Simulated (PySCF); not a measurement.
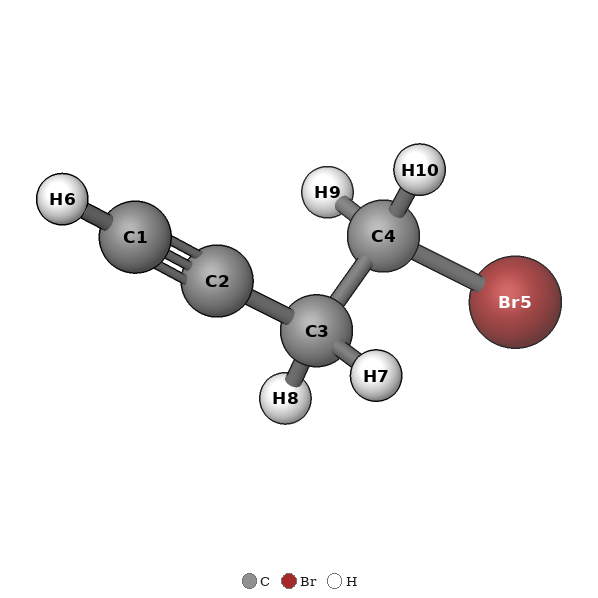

The atoms are numbered. Computed geometry: PBE0-D3(BJ)/def2-SVP optimisation. No frequency run is at hand to confirm it as a minimum.

### How are the neighbours of atom 2 arranged?

C2 has 2 neighbours (C1 at 1.21, C3 at 1.46 Å); the arrangement is linear.

### What is the geometry at C4?

C4 has 4 neighbours (C3 at 1.52, Br5 at 1.94, H9 at 1.10, H10 at 1.10 Å); the arrangement is tetrahedral.

### How are the neighbours of atom 1 arranged?

C1 has 2 neighbours (C2 at 1.21, H6 at 1.07 Å); the arrangement is linear.

### What is the geometry at C3?

C3 has 4 neighbours (C2 at 1.46, C4 at 1.52, H7 at 1.10, H8 at 1.10 Å); the arrangement is tetrahedral.

### What is the dihedral angle C2–C3–C4–Br5?

180° in size, that is anti.

The PBE0-D3(BJ)/def2-SVP geometry optimisation behind this (10 atoms in its input) took 36 s of wall time on one thread of Intel Xeon Platinum 8259CL, with a peak memory of 0.46 GiB. The host was shared with other jobs, which can slow a run.
